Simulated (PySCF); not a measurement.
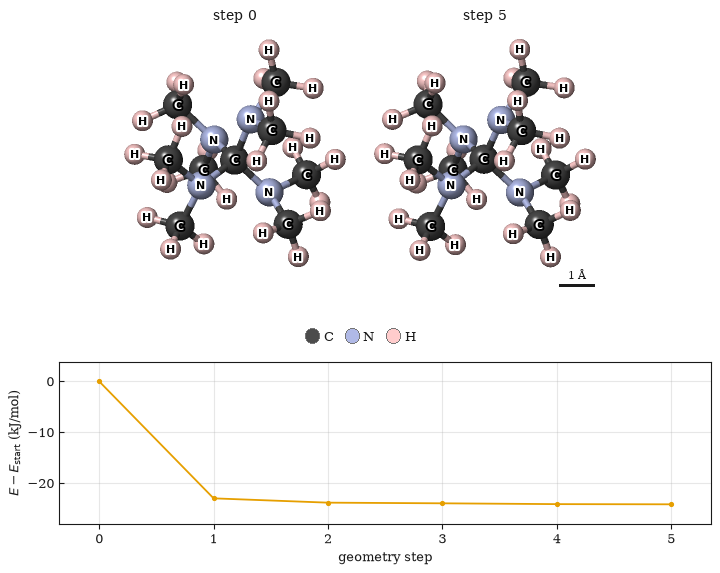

First and last geometry of a relaxation of C9H24N4, with the history of the run. Style: ball-and-stick. Shown at a tilt.

The start comes from GFN2-xTB. Its atoms were then displaced at random by about 0.01 Å.

These are results of PySCF 2.14.0, density-fitted response routines, PBE0-D3(BJ)/def2-SVP geometry optimisation, gas phase, not measurements. 

Question: Read the history and describe the run.

Answer: It converged. Over 5 geometry steps the energy falls by 24.1 kJ/mol. An H atom moves most after the best rigid fit: 0.078 Å. Largest moves by element: H 0.078 Å, C 0.063 Å, N 0.024 Å. Among the contacts that change: C–N 1.428 → 1.468 Å, C–H 1.079 → 1.109 Å, C–H 1.123 → 1.095 Å, C–N 1.493 → 1.467 Å. Among the angles between lasting bonds that change: H–C–H 111.0° → 108.2°, N–C–H 107.2° → 109.7°, H–C–H 110.2° → 108.0°. Cost: 3.6 min on 2 threads of Intel(R) Xeon(R) Platinum 8488C, with other jobs on the host.
